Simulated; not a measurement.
# MgSnO2: a trial structure relaxed, part 2 of 2

Where does this trial cell of MgSnO2 go when cell and atoms are let free?

DFT PBE, scalar-relativistic, plane waves, PAW. Earlier steps stand in the parts before.

**4. Final relaxation**

The end of the coarse run is made exact in the group found at a tolerance of 0.06 Å and reduced to its primitive cell.

input.yaml

```yaml
crystal:
  lattice:
    - [4.6002504796, 0.0, 0.0]
    - [-2.3001252398, 3.9839337791, 0.0]
    - [0.0, 0.0, 3.9045721609]
  atoms:
    - { symbol: Mg, position: [0.3333333333, 0.6666666667, 0.5] }
    - { symbol: Sn, position: [0.0, 0.0, 0.5] }
    - { symbol: O, position: [0.6666666667, 0.3333333333, 0.5] }
    - { symbol: O, position: [0.6666666667, 0.3333333333, 0.0] }
basis:
  ecutwfc: 420
kpoints:
  mp_grid: { grid: [12, 12, 12] }
hamiltonian:
  xc: pbe
scf:
  occupations: { method: gaussian, width: 0.1 }
output:
  forces: true
  stress: true
  eigenvalues: true
relax:
  adjacent_minimum: "off"
  f_tol: 0.01
  max_steps: 80
  cell: { stress_tol: 0.05 }
```

Command:

```
> dft run input.yaml --threads 1 --pin off --max-ram 2560MiB --backend cpu --events-out ev --progress --plain --runs-dir out
```

Output:

```text
Warning: RAYON_NUM_THREADS=1 ignored (pool sized by the plan → 1); use --threads N
Engine: dft, x86_64-unknown-linux-gnu
Pseudopotentials: kind: paw
Pseudopotential: Mg, paw, valence charge 10, recommended cutoff 420 eV (normal), Mg.paw
Pseudopotential: Sn, paw, valence charge 14, recommended cutoff 420 eV (normal), Sn.paw
Pseudopotential: O, paw, valence charge 6, recommended cutoff 420 eV (normal), O.paw
Functional definition: PBE
  parameter kappa = 0.804
  parameter beta = 0.06672455060314922
  exchange = pbe_x(kappa = kappa, mu = beta*pi^2/3)
  correlation = pbe_c(beta = beta)
Crystal: 4 atoms, lattice volume = 71.559 Å³
Basis set: ecut = 420 eV, 1387 PW (Γ), exchange–correlation on 64×64×54 points (8 copies of the dense FFT grid, shifted against one another)
Bands: 22, of which v1, the nominal top of the filled ones, is band 18 counted from 1 (17 counted from 0)
Symmetry: 12 space group operations
Space group: P-6m2 (ITA 187), of the structure as read, at distance tolerance 4.2e-5 Å
k-points: 133 of 1728 (time reversal used)
Non-local potential: Mg, projectors of the file, l = 0: 3, l = 1: 2, l = 2: 1
Non-local potential: Sn, projectors of the file, l = 0: 2, l = 1: 2, l = 2: 2, l = 3: 2
Non-local potential: O, projectors of the file, l = 0: 2, l = 1: 2, l = 2: 1
PAW form: soft (Blöchl's): semilocal exchange-correlation on the pseudo side does not see the compensation charge
PAW one-centre angular grid: Mg, 110 points (default); XC on 64 Gauss nodes
PAW one-centre angular grid: Sn, 590 points (default); XC on 64 Gauss nodes
PAW one-centre angular grid: O, 110 points (default); XC on 64 Gauss nodes
Initial density: superposition of atomic densities (neutral atoms: chi_scale 0, normalization atom), corrected by the library's trained network
Initial wavefunctions: pseudopotential atomic-orbital guess
Functional: x = pbe(κ = 0.804, μ = 0.2195149727645171), c = pbe(β = 0.06672455060314922)
SCF iter   1: F=—  HF=-9076.056555 eV  |F-HF|=—  |Δ(HF+E_count)|=         —  Δρ=8.87e-3  dr2=6.00e-2  ethr=1.77e-3  ⟨swp⟩=6.1  Hψ=13597  notcnv=0
preconditioner: auto → Kerker (q_TF=auto, 2.433 Å⁻¹)  [metal: Δε(μ)=0.073 eV  Ē_g=13.949 eV  σ=0.100 eV  W_gap=0.39  n_scr=20 (ndim 8)  ℏωp=23.2 eV  f_vac=0.000  D(μ)=1.11/eV (n_scr^D=8)]
SCF iter   2: F=—  HF=-9076.047957 eV  |F-HF|=—  |Δ(HF+E_count)|=   8.60e-3  Δρ=4.35e-3  dr2=2.12e-2  ethr=1.67e-4  ⟨swp⟩=1.1  Hψ=3998  notcnv=0
SCF iter   3: F=—  HF=-9076.043792 eV  |F-HF|=—  |Δ(HF+E_count)|=   4.17e-3  Δρ=1.24e-3  dr2=2.35e-3  ethr=5.88e-5  ⟨swp⟩=1.8  Hψ=3289  notcnv=0
SCF iter   4: F=—  HF=-9076.043299 eV  |F-HF|=—  |Δ(HF+E_count)|=   4.93e-4  Δρ=5.64e-4  dr2=2.85e-4  ethr=6.54e-6  ⟨swp⟩=2.1  Hψ=5067  notcnv=0
SCF iter   5: F=—  HF=-9076.043200 eV  |F-HF|=—  |Δ(HF+E_count)|=   9.82e-5  Δρ=2.13e-4  dr2=3.12e-5  ethr=7.91e-7  ⟨swp⟩=2.0  Hψ=5231  notcnv=0
SCF iter   6: F=—  HF=-9076.043246 eV  |F-HF|=—  |Δ(HF+E_count)|=   4.52e-5  Δρ=6.97e-5  dr2=3.25e-6  ethr=8.67e-8  ⟨swp⟩=2.1  Hψ=4011  notcnv=0  defer=1
SCF iter   7: F=—  HF=-9076.043246 eV  |F-HF|=—  |Δ(HF+E_count)|=   3.03e-7  Δρ=1.73e-5  dr2=3.14e-7  ethr=9.02e-9  ⟨swp⟩=2.0  Hψ=5207  notcnv=0  defer=1
SCF iter   8: F=-9076.043246 eV  HF=-9076.043246 eV  |F-HF|=7.63e-9  |Δ(HF+E_count)|=   1.15e-8  Δρ=5.22e-6  dr2=3.01e-8  ethr=2.78e-10  ⟨swp⟩=5.8  Hψ=12262  notcnv=0
SCF 1 converged in 8 iterations: F = -9076.043246 eV  dr2 = 3.01e-8
relax step   1: F+E_penalty+E_count = -9076.04324595 eV  Δ(F+E_penalty+E_count) = +0.000e0 eV  max|allowed force component| = 7.309e-16 eV/Å  Δτ_max = 0.0000 Å  P = +0.408 GPa  Ω = 71.559 Å³  (8 SCF iters, dr2 threshold 1.00e-7 eV, accepted)
Crystal: 4 atoms, lattice volume = 72.400 Å³
Initial density: handed on by an earlier stage of this run
Initial wavefunctions: those handed on with the density
iter 1 solved again at ethr=1.38e-5 eV; its pass at ethr=3.10e-3 eV (dr2=4.97e-3 eV) is discarded
SCF iter   1: F=—  HF=-9076.057596 eV  |F-HF|=—  |Δ(HF+E_count)|=         —  Δρ=3.53e-3  dr2=5.01e-3  ethr=1.38e-5  ⟨swp⟩=1.7  Hψ=16500  notcnv=0
preconditioner: auto → Kerker (q_TF=auto, 2.428 Å⁻¹)  [metal: Δε(μ)=0.040 eV  Ē_g=13.957 eV  σ=0.100 eV  W_gap=0.22  n_scr=20 (ndim 8)  ℏωp=23.1 eV  f_vac=0.000  D(μ)=1.20/eV (n_scr^D=8)]
SCF iter   2: F=—  HF=-9076.056900 eV  |F-HF|=—  |Δ(HF+E_count)|=   6.96e-4  Δρ=1.81e-3  dr2=1.76e-3  ethr=1.38e-5  ⟨swp⟩=1.0  Hψ=2926  notcnv=0
SCF iter   3: F=—  HF=-9076.056526 eV  |F-HF|=—  |Δ(HF+E_count)|=   3.73e-4  Δρ=2.36e-4  dr2=7.46e-5  ethr=4.89e-6  ⟨swp⟩=1.1  Hψ=3017  notcnv=0
SCF iter   4: F=—  HF=-9076.056554 eV  |F-HF|=—  |Δ(HF+E_count)|=   2.80e-5  Δρ=6.24e-5  dr2=4.21e-6  ethr=2.07e-7  ⟨swp⟩=2.1  Hψ=4132  notcnv=0
SCF iter   5: F=—  HF=-9076.056554 eV  |F-HF|=—  |Δ(HF+E_count)|=   3.10e-7  Δρ=2.66e-5  dr2=8.00e-7  ethr=1.17e-8  ⟨swp⟩=2.2  Hψ=4072  notcnv=0
SCF iter   6: F=-9076.056554 eV  HF=-9076.056554 eV  |F-HF|=1.50e-8  |Δ(HF+E_count)|=   1.03e-7  Δρ=8.22e-6  dr2=6.85e-8  ethr=1.11e-9  ⟨swp⟩=5.7  Hψ=12478  notcnv=0
SCF 2 converged in 6 iterations: F = -9076.056554 eV  dr2 = 6.85e-8
relax step   2: F+E_penalty+E_count = -9076.05655427 eV  Δ(F+E_penalty+E_count) = -1.331e-2 eV  max|allowed force component| = 3.053e-16 eV/Å  Δτ_max = 0.0000 Å  P = -0.706 GPa  Ω = 72.400 Å³  energy of the carried Pulay correction = -2.570e-3 eV  (6 SCF iters, dr2 threshold 4.00e-7 eV, accepted)
Crystal: 4 atoms, lattice volume = 69.990 Å³
Basis set: ecut = 420 eV, 1363 PW (Γ), exchange–correlation on 64×64×54 points (8 copies of the dense FFT grid, shifted against one another)
iter 1 solved again at ethr=1.90e-4 eV; its pass at ethr=3.10e-3 eV (dr2=6.83e-2 eV) is discarded
SCF iter   1: F=—  HF=-9076.080826 eV  |F-HF|=—  |Δ(HF+E_count)|=         —  Δρ=7.62e-3  dr2=6.80e-2  ethr=1.90e-4  ⟨swp⟩=1.0  Hψ=15871  notcnv=0
preconditioner: auto → Kerker (q_TF=auto, 2.442 Å⁻¹)  [metal: Δε(μ)=0.003 eV  Ē_g=14.125 eV  σ=0.100 eV  W_gap=0.02  n_scr=20 (ndim 8)  ℏωp=23.5 eV  f_vac=0.000  D(μ)=1.86/eV (n_scr^D=8)]
SCF iter   2: F=—  HF=-9076.072191 eV  |F-HF|=—  |Δ(HF+E_count)|=   8.63e-3  Δρ=4.50e-3  dr2=2.71e-2  ethr=1.89e-4  ⟨swp⟩=1.0  Hψ=2926  notcnv=0
SCF iter   3: F=—  HF=-9076.065598 eV  |F-HF|=—  |Δ(HF+E_count)|=   6.59e-3  Δρ=6.99e-4  dr2=7.03e-4  ethr=7.52e-5  ⟨swp⟩=1.1  Hψ=2952  notcnv=0
SCF iter   4: F=—  HF=-9076.065516 eV  |F-HF|=—  |Δ(HF+E_count)|=   8.14e-5  Δρ=2.52e-4  dr2=4.72e-5  ethr=1.95e-6  ⟨swp⟩=2.3  Hψ=4331  notcnv=0
SCF iter   5: F=—  HF=-9076.065560 eV  |F-HF|=—  |Δ(HF+E_count)|=   4.32e-5  Δρ=7.22e-5  dr2=5.48e-6  ethr=1.31e-7  ⟨swp⟩=2.5  Hψ=5530  notcnv=0
SCF iter   6: F=—  HF=-9076.065560 eV  |F-HF|=—  |Δ(HF+E_count)|=   3.17e-8  Δρ=2.36e-5  dr2=7.60e-7  ethr=1.52e-8  ⟨swp⟩=2.1  Hψ=4999  notcnv=0
SCF iter   7: F=-9076.065559 eV  HF=-9076.065559 eV  |F-HF|=3.64e-8  |Δ(HF+E_count)|=   1.52e-7  Δρ=8.77e-6  dr2=9.28e-8  ethr=1.11e-9  ⟨swp⟩=5.9  Hψ=12485  notcnv=0
SCF 3 converged in 7 iterations: F = -9076.065559 eV  dr2 = 9.28e-8
relax step   3: F+E_penalty+E_count = -9076.06555946 eV  Δ(F+E_penalty+E_count) = -9.005e-3 eV  max|allowed force component| = 2.452e-16 eV/Å  Δτ_max = 0.0000 Å  P = +0.671 GPa  Ω = 69.990 Å³  energy of the carried Pulay correction = +1.217e-3 eV  (7 SCF iters, dr2 threshold 4.00e-7 eV, accepted)
[... 10 lines left out ...]
relax step   4: F+E_penalty+E_count = -9076.06794609 eV  Δ(F+E_penalty+E_count) = -2.387e-3 eV  max|allowed force component| = 1.850e-16 eV/Å  Δτ_max = 0.0000 Å  P = -0.046 GPa  Ω = 71.149 Å³  energy of the carried Pulay correction = -6.540e-4 eV  (6 SCF iters, dr2 threshold 4.00e-7 eV, accepted)
[... 11 lines left out ...]
relax step   5: F+E_penalty+E_count = -9076.06839349 eV  Δ(F+E_penalty+E_count) = -4.474e-4 eV  max|allowed force component| = 2.683e-16 eV/Å  Δτ_max = 0.0000 Å  P = -0.016 GPa  Ω = 71.019 Å³  energy of the carried Pulay correction = -5.303e-4 eV  (6 SCF iters, dr2 threshold 2.56e-7 eV, accepted)
[... 10 lines left out ...]
relax step   6: F+E_penalty+E_count = -9076.07026312 eV  Δ(F+E_penalty+E_count) = -1.870e-3 eV  max|allowed force component| = 9.252e-17 eV/Å  Δτ_max = 0.0000 Å  P = +0.018 GPa  Ω = 71.019 Å³  stress off target by 1.26e-1 GPa  SCF on the basis re-selected at this cell (its energy is not comparable with the rows above)  (6 SCF iters)
[... 12 lines left out ...]
relax step   7: F+E_penalty+E_count = -9076.07026621 eV  Δ(F+E_penalty+E_count) = -3.094e-6 eV  max|allowed force component| = 3.377e-16 eV/Å  Δτ_max = 0.0000 Å  P = -0.008 GPa  Ω = 71.008 Å³  energy of the carried Pulay correction = -6.433e-5 eV  (6 SCF iters, dr2 threshold 3.94e-8 eV, accepted)
iter 1 solved again at ethr=1.73e-7 eV; its pass at ethr=3.10e-3 eV (dr2=6.21e-5 eV) is discarded
SCF iter   1: F=—  HF=-9076.070278 eV  |F-HF|=—  |Δ(HF+E_count)|=         —  Δρ=2.37e-5  dr2=2.29e-7  ethr=1.73e-7  ⟨swp⟩=3.5  Hψ=22074  notcnv=0
preconditioner: auto → Kerker (q_TF=auto, 2.436 Å⁻¹)  [metal: Δε(μ)=0.022 eV  Ē_g=14.056 eV  σ=0.100 eV  W_gap=0.12  n_scr=20 (ndim 8)  ℏωp=23.3 eV  f_vac=0.000  D(μ)=1.57/eV (n_scr^D=8)]
SCF iter   2: F=—  HF=-9076.070322 eV  |F-HF|=—  |Δ(HF+E_count)|=   4.42e-5  Δρ=1.24e-5  dr2=5.01e-8  ethr=6.36e-10  ⟨swp⟩=2.2  Hψ=5101  notcnv=0
SCF iter   3: F=—  HF=-9076.070322 eV  |F-HF|=—  |Δ(HF+E_count)|=   8.05e-8  Δρ=8.32e-6  dr2=2.24e-8  ethr=1.39e-10  ⟨swp⟩=1.0  Hψ=2926  notcnv=0
SCF iter   4: F=—  HF=-9076.070322 eV  |F-HF|=—  |Δ(HF+E_count)|=   1.11e-7  Δρ=7.96e-7  dr2=1.88e-10  ethr=6.23e-11  ⟨swp⟩=1.1  Hψ=2943  notcnv=0
iter 5 did not close the SCF: its close was put off for the readings that it lacked (scf_convergence_deferred on its scf_iter line)
SCF iter   5: F=-9076.070322 eV  HF=-9076.070322 eV  |F-HF|=1.46e-11  |Δ(HF+E_count)|=   1.94e-9  Δρ=1.57e-7  dr2=3.01e-11  ethr=1.00e-12  ⟨swp⟩=2.3  Hψ=4406  notcnv=0
SCF iter   6: F=-9076.070322 eV  HF=-9076.070322 eV  |F-HF|=7.28e-12  |Δ(HF+E_count)|=  7.28e-12  Δρ=7.40e-8  dr2=5.59e-12  ethr=1.00e-12  ⟨swp⟩=3.5  Hψ=10899  notcnv=0
SCF 8 converged in 6 iterations: F = -9076.070322 eV  dr2 = 5.59e-12
relax step   8: F+E_penalty+E_count = -9076.07032249 eV  Δ(F+E_penalty+E_count) = -5.629e-5 eV  max|allowed force component| = 3.978e-16 eV/Å  Δτ_max = 0.0000 Å  P = -0.007 GPa  Ω = 71.008 Å³  stress off target by 1.30e-2 GPa  SCF on the basis re-selected at this cell (its energy is not comparable with the rows above)  (6 SCF iters)
basis re-selected at this cell: Δ(F+E_penalty+E_count) = -5.629e-5 eV, ΔP = +0.001 GPa vs the last step (what re-selecting the basis moved, of the pressure what is left beyond the Pulay correction that the steps carried, after the strain that the cell walked since its last selection, with what the two solves' SCF thresholds leave and, on support functions, any second-order correction that the steps lacked; it is no measure of the basis error at this ecutwfc). This SCF's stress stands 1.30e-2 GPa from its target on what of the cell is left free (relax.cell.stress_tol is 5.00e-2 GPa) and its largest allowed force component is 3.98e-16 eV/Å (relax.f_tol is 1.00e-2 eV/Å): within both
SCF converged after 6 iterations
Free energy (F): -9076.070322 eV
Harris-Foulkes:  -9076.070322 eV  (|F-HF|=7.28e-12)
Internal energy: -9076.062456 eV  (E = F + TS)
E sigma→0 (E₀):  -9076.066389 eV
Entropy (-TS):   -0.007867 eV (-1.967 meV/atom)
Fermi energy:    6.584994 eV
--- Per-component energies (eV) ---
  E_band       = -504.899698
  E_kinetic    = 599.807407
  E_local      = -3281.696915  (includes V_loc(G=0)·N_el)
  E_nonlocal   = 159.859509
  E_hartree    = 1391.084905
  E_xc         = -556.382954
  E_vxc        = -317.706780  (∫ρ·V_xc dr)
  E_paw        = -4739.158570  (= ΣΔE_a)
  E_vpaw       = -447.337166  (= ΣTr[D̂ρ^β])
  E_aug_tail   = 0.004396  (compensation charges beyond the density's cutoff)
  E_ewald      = -2649.580232
  E_smearing   = -0.007867  (= −TS)
  E_closure    = 0.000000  (closes the sum)
  Σ components = -9076.070322   (vs F -9076.070322, Δ=0.00e0)
--- Forces (eV/Å), atoms counted from 1 ---
  atom   1  Mg     0.00000000    -0.00000000     0.00000000
  atom   2  Sn     0.00000000     0.00000000    -0.00000000
  atom   3  O     -0.00000000     0.00000000    -0.00000000
  atom   4  O      0.00000000     0.00000000    -0.00000000
  max |Σ_I F_I| component: 1.11e-16 eV/Å
--- Stress (GPa, compression-positive) ---
       -0.003490      -0.000000      -0.000000
       -0.000000      -0.003490      -0.000000
       -0.000000      -0.000000      -0.013018
  P = ⅓ Tr σ = -0.0067 GPa (-0.067 kbar)
--- Band table (eV; the first three rows and the last of 133) ---
  k-point 0: bands = ["-69.7280", "-36.4910", "-36.4855", "-36.4855", "-15.2234", "-15.1531", "-15.1531", "-15.1460", "-15.1460", "-12.4728", "-7.9416", "-0.9878", "0.3849", "2.2942", "2.2942", "6.1509", "6.1509", "6.9050", "6.9050", "8.7140", "9.6580", "10.5758"]
  k-point 1: bands = ["-69.7280", "-36.4911", "-36.4855", "-36.4855", "-15.2205", "-15.1530", "-15.1530", "-15.1469", "-15.1469", "-12.4263", "-8.0777", "-0.9356", "0.5968", "2.3345", "2.3345", "6.0811", "6.0811", "6.9488", "6.9488", "8.5957", "9.2692", "10.3983"]
  k-point 2: bands = ["-69.7280", "-36.4914", "-36.4854", "-36.4854", "-15.2125", "-15.1527", "-15.1527", "-15.1492", "-15.1492", "-12.2881", "-8.4437", "-0.7841", "1.1867", "2.4518", "2.4518", "5.8816", "5.8816", "7.0767", "7.0767", "7.7418", "9.2198", "9.8868"]
  k-point 132: bands = ["-69.7280", "-36.4928", "-36.4855", "-36.4854", "-15.1638", "-15.1628", "-15.1625", "-15.1604", "-15.1488", "-11.1738", "-10.2152", "-0.4367", "1.9209", "3.6713", "4.3171", "4.8973", "5.3815", "5.8106", "7.1092", "7.1475", "7.5331", "9.2373"]
--- Relaxed structure (6 steps of the walk, 6 accepted, 2 SCFs on fresh bases) ---
  F+E_penalty+E_count = -9076.07032249 eV   max|allowed force component| = 3.978e-16 eV/Å   (the final SCF, on the basis selected at the relaxed cell)
  cell:  # Å, volume = 71.0080 Å³
    - [4.663164441543946, 1.1381469657928908e-33, 0.0]
    - [-2.331582220771973, 4.038418868401332, 0.0]
    - [0.0, 0.0, 3.770640995023648]
  atoms:
    - { symbol: Mg, position: [0.3333333333333333, 0.6666666666666665, 0.5] }
    - { symbol: Sn, position: [1.734723475815249e-17, -9.251858538489117e-17, 0.5] }
    - { symbol: O, position: [0.6666666666666666, 0.3333333333333332, 0.5] }
    - { symbol: O, position: [0.6666666666666666, 0.3333333333333332, 0.0] }
```

Wall time 87 s (1 thread of Intel Xeon 6975P-C (Granite Rapids), shared host); peak memory 0.56 GiB.

The steps of the relaxation:

| step | E - E(step 1) (eV/cell) | largest force component (eV/Å) | pressure (GPa) | volume (Å³) |
| --- | --- | --- | --- | --- |
| 1 | 0.0000 | 0.0000 | 0.41 | 71.56 |
| 2 | -0.0133 | 0.0000 | -0.71 | 72.40 |
| 3 | -0.0223 | 0.0000 | 0.67 | 69.99 |
| 4 | -0.0247 | 0.0000 | -0.05 | 71.15 |
| 5 | -0.0251 | 0.0000 | -0.02 | 71.02 |
| 6 | -0.0270 | 0.0000 | 0.02 | 71.02 |
| 7 | -0.0270 | 0.0000 | -0.01 | 71.01 |
| 8 | -0.0271 | 0.0000 | -0.01 | 71.01 |

Step 1 is the start. Steps 6, 8 each repeat the geometry before them on a plane-wave basis chosen anew, so the energy can jump there without any move.

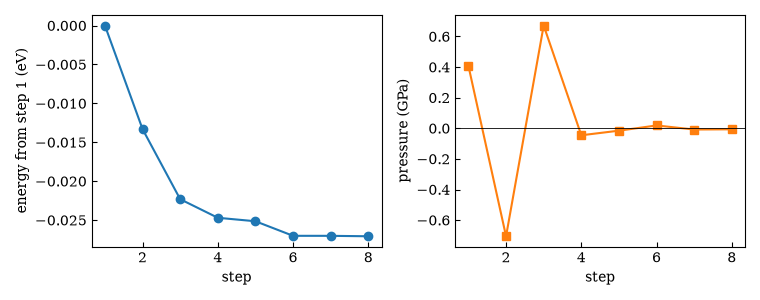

Energy and pressure along the relaxation.

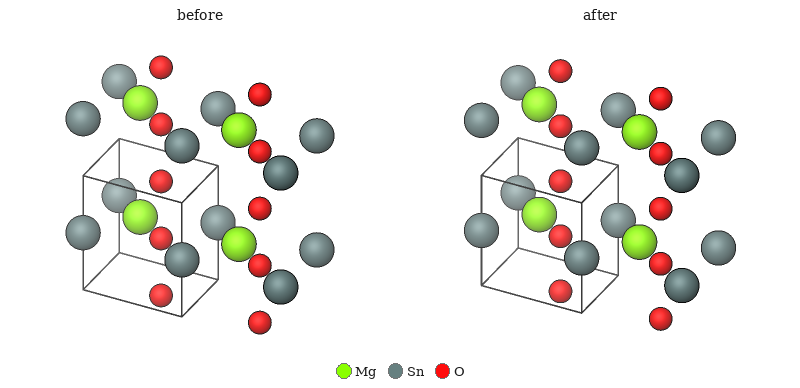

The structure before (left) and after (right) the relaxation, drawn at the same scale.

|  | before | after | change |
| --- | --- | --- | --- |
| a (Å) | 4.600 | 4.663 | +1.4 % |
| b (Å) | 4.600 | 4.663 | +1.4 % |
| c (Å) | 3.905 | 3.771 | -3.4 % |
| volume (Å³/atom) | 17.89 | 17.75 | -0.8 % |
| shortest distance (Å) | 1.952 | 1.885 | -3.4 % |
| space group (0.01 Å) | P-6m2 | P-6m2 | same |

Forces and stress were held to the start's 12 operations: a distortion of lower symmetry was not tested.

**5. Variant: starting moments, spin_polarized true**

input.yaml

```yaml
crystal:
  lattice:
    - [4.6631644415, 0.0, 0.0]
    - [-2.3315822208, 4.0384188684, 0.0]
    - [0.0, 0.0, 3.770640995]
  atoms:
    - { symbol: Mg, position: [0.3333333333, 0.6666666667, 0.5], spin: -4.0 }
    - { symbol: Sn, position: [0.0, 0.0, 0.5], spin: 4.0 }
    - { symbol: O, position: [0.6666666667, 0.3333333333, 0.5], spin: 4.0 }
    - { symbol: O, position: [0.6666666667, 0.3333333333, 0.0], spin: 1.0 }
basis:
  ecutwfc: 420
kpoints:
  mp_grid: { grid: [12, 12, 12] }
hamiltonian:
  xc: pbe
scf:
  occupations: { method: gaussian, width: 0.1 }
output:
  forces: true
  eigenvalues: true
  stress: true
magnetization:
  spin_polarized: true
```

Command:

```
> dft run input.yaml --threads 1 --pin off --max-ram 2560MiB --backend cpu --events-out ev --progress --plain --runs-dir out
```

Output, shortened:

```text
Warning: RAYON_NUM_THREADS=1 ignored (pool sized by the plan → 1); use --threads N
[...]
[... 5 set-up lines as earlier in the session ...]
[...]
Crystal: 4 atoms, lattice volume = 71.008 Å³
Basis set: ecut = 420 eV, 1387 PW (Γ), exchange–correlation on 64×64×54 points (8 copies of the dense FFT grid, shifted against one another)
Bands: 30, of which v1, the nominal top of the filled ones, is band 18 counted from 1 (17 counted from 0)
[... 1 set-up line as earlier in the session ...]
Space group: P-6m2 (ITA 187), of the structure as read, at distance tolerance 4.1e-5 Å
Magnetic group: BNS 187.209 (UNI 1439), of the structure as read, at distance tolerance 4.1e-5 Å
k-points: 133 of 1728 (time reversal used)
[...]
Starting moments: Σ|m| = 13 μB on 4 of 4 sites
[...]
WARN: the starting moments were not kept: the SCF closed with an absolute magnetisation of 1.0e-5 μB, where they sum to 13 μB in size (4 sites). That is at most 0.1 of that sum. Measured as dr2_m measures the in/out step, that magnetisation stands 1.1e-11 eV from none, at or under the [...]
SCF converged after 19 iterations
Magnetization: 0.0000 μB (18.0000 up, 18.0000 down)
Absolute magnetization: 0.0000 μB (∫|ρ↑−ρ↓|, with the PAW one-centre terms)
Spin contamination: 0.0000 ħ² per cell (⟨S²⟩ above its minimum at these occupations)
Per-site moments (μB) at R_I (Å): [(1.0591689800929704e-6, 1.11056518880495), (-1.0927045535210632e-6, 1.11056518880495), (1.5028205942292272e-6, 0.77769470521875), (6.615126883439276e-7, 0.77769470521875)]
Free energy (F): -9076.070322 eV
[...]
E sigma→0 (E₀):  -9076.066389 eV
Entropy (-TS):   -0.007867 eV (-1.967 meV/atom)
Fermi energy:    6.584997 eV
[...]
--- Forces (eV/Å), atoms counted from 1 ---
  atom   1  Mg     0.00000000    -0.00000000     0.00000000
  atom   2  Sn     0.00000000    -0.00000000     0.00000000
  atom   3  O     -0.00000000     0.00000000     0.00000000
  atom   4  O     -0.00000000     0.00000000     0.00000000
[...]
--- Stress (GPa, compression-positive) ---
       -0.003514      -0.000000       0.000000
        0.000000      -0.003514       0.000000
        0.000000       0.000000      -0.012999
  P = ⅓ Tr σ = -0.0067 GPa (-0.067 kbar)
--- Band table (eV; the first three rows and the last of 266) ---
[...]
```

Run time: 46 s. Hardware: 1 thread of Intel Xeon 6975P-C (Granite Rapids), shared host; peak memory 0.78 GiB.

| run | ending | energy change | pressure (GPa) | gap (eV) | force (eV/Å) | cycles | time |
| --- | --- | --- | --- | --- | --- | --- | --- |
| step 4 | converged | 0 | 0.0 | 0.00 | 0.00 | - | 87 s |
| variant | converged | 0.0 meV/atom | 0.0 | 0.00 | 0.00 | 19 | 46 s |

With the changed spin polarisation the energy stays within 0.5 meV/atom: no moment survives, so both runs end on the same non-magnetic state.

**6. Outcome**

The summary covers parts 1 to 2. Changes of volume or cell count from the first structure of part 1.

| quantity | value |
| --- | --- |
| symmetry at the end (tolerance 0.05 Å) | space group P-6m2 (No. 187) |
| conventional cell | a = 4.663 Å, b = 4.663 Å, c = 3.771 Å, α = 90.00°, β = 90.00°, γ = 120.00° |
| volume | 17.75 Å³/atom |
| energy over the elements (uncorrected; H, N, O, F and Cl as molecules), grey Sn | +0.47 eV/atom |
| gap on the mesh | none (metal) |

**Reading.** The space group P-6m2 (No. 187) is kept, and the volume per atom shrinks by 5.7 % from the first guess. The formation energy is positive, so the separate elements lie lower. No finished test with a distortion of lower symmetry is shown, so the end may be a saddle point.
